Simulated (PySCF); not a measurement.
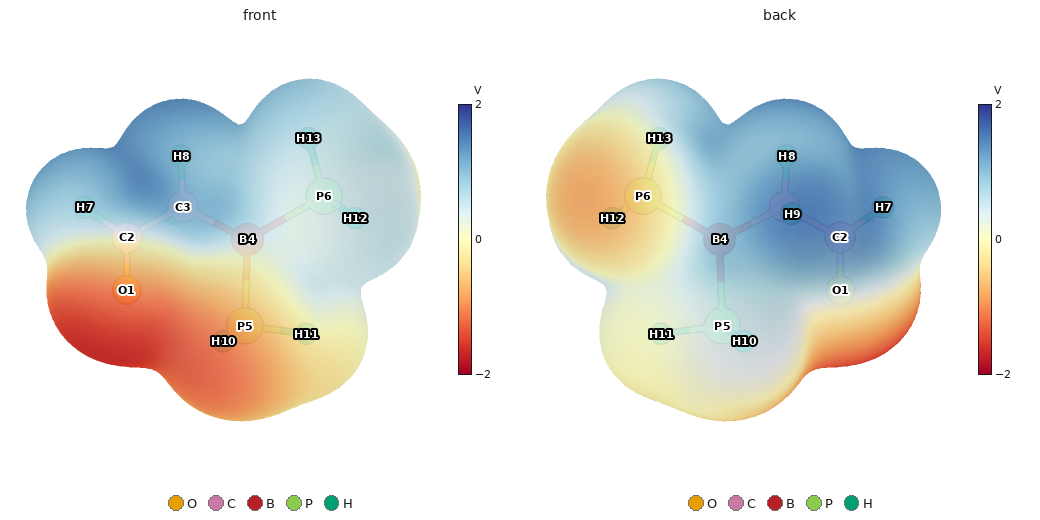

*C2H7BOP2 (SMILES O=CCB(P)P). The molecular electrostatic potential painted on the density surface at 0.002 e/bohr³, seen from the front and from behind; the colour scale runs from red (negative) to blue (positive).*

Geometry: GFN2-xTB, coordinate held.

The calculation used PySCF, BP86/pcSseg-1, SCF density, in a chloroform solvent model, non-relativistic.

```yaml
atoms:
  - { symbol: O, position_ang: [-1.2130, -0.6650, 1.9499] }
  - { symbol: C, position_ang: [-1.7636, -0.3763, 0.9228] }
  - { symbol: C, position_ang: [-1.0677, -0.1892, -0.3913] }
  - { symbol: B, position_ang: [0.4770, 0.1387, -0.2111] }
  - { symbol: P, position_ang: [1.3326, -0.4524, 1.3981] }
  - { symbol: P, position_ang: [1.4416, 0.9647, -1.5923] }
  - { symbol: H, position_ang: [-2.8598, -0.2288, 0.8998] }
  - { symbol: H, position_ang: [-1.6265, 0.5202, -1.0077] }
  - { symbol: H, position_ang: [-1.1540, -1.1521, -0.9098] }
  - { symbol: H, position_ang: [1.0699, -1.7582, 0.9958] }
  - { symbol: H, position_ang: [2.5385, -0.5560, 0.6854] }
  - { symbol: H, position_ang: [2.2684, 1.7677, -0.8319] }
  - { symbol: H, position_ang: [0.5622, 1.9725, -1.9420] }
```

> Describe the electrostatic potential map.

The most negative region (about −1.7 V, or −39 kcal/mol for a unit charge) lies over O1, the most positive (about +1.6 V, or +37 kcal/mol for a unit charge) over C2 and H9. O1 is a likely acceptor of a hydrogen bond.

Time and hardware: the BP86/pcSseg-1 NMR shielding run behind this (13 atoms in its input) took 17 s of wall time on one thread of Intel Xeon Platinum 8581C, with a peak memory of 0.59 GiB. The host was shared with other jobs.
